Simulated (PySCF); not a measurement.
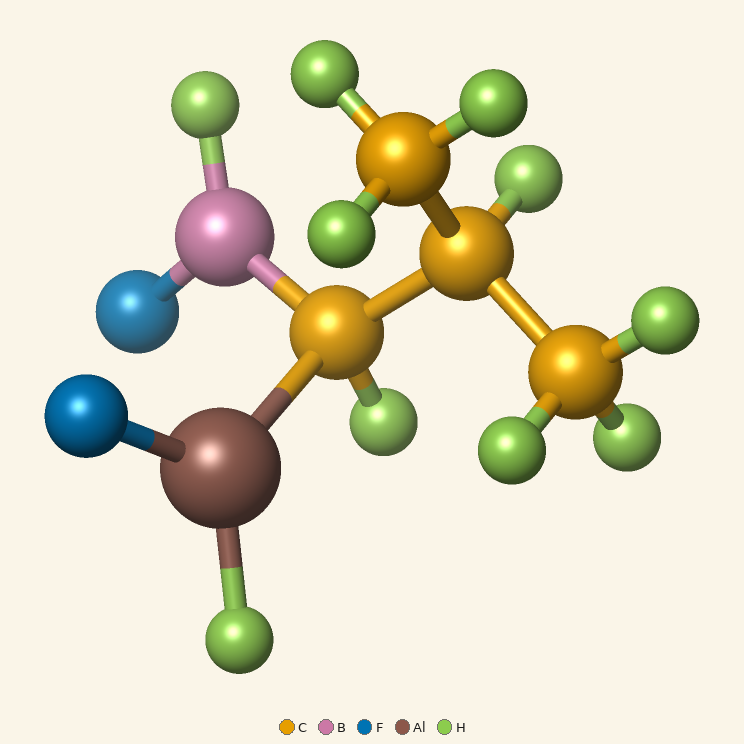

Computed geometry: GFN2-xTB optimisation. No frequency run is at hand to confirm it as a minimum. Method: CAM-B3LYP/def2-SVPD, gas phase (PySCF 2.14.0). Excitations: vertical, linear response.

Estimate the LUMO energy (Kohn–Sham orbital).

Answer. −0.36 eV.

Give the HOMO energy (Kohn–Sham orbital) at this level.

Answer. −9.21 eV.

Estimate the mean static polarisability.

Answer. 84.9 bohr³.

Estimate the dipole moment.

Answer. 3.03 D.

The geometry is semi-empirical. Around Al, B such bond lengths and angles can be off by a tenth of an ångström or more and by several degrees, and values that hang on the shape move with them.

The TDDFT CAM-B3LYP/def2-SVPD run behind this (18 atoms in its input) took 2.2 min on one thread of Arm Neoverse N1, with a peak memory of 1.2 GiB. The host was shared with other jobs, which can slow a run.
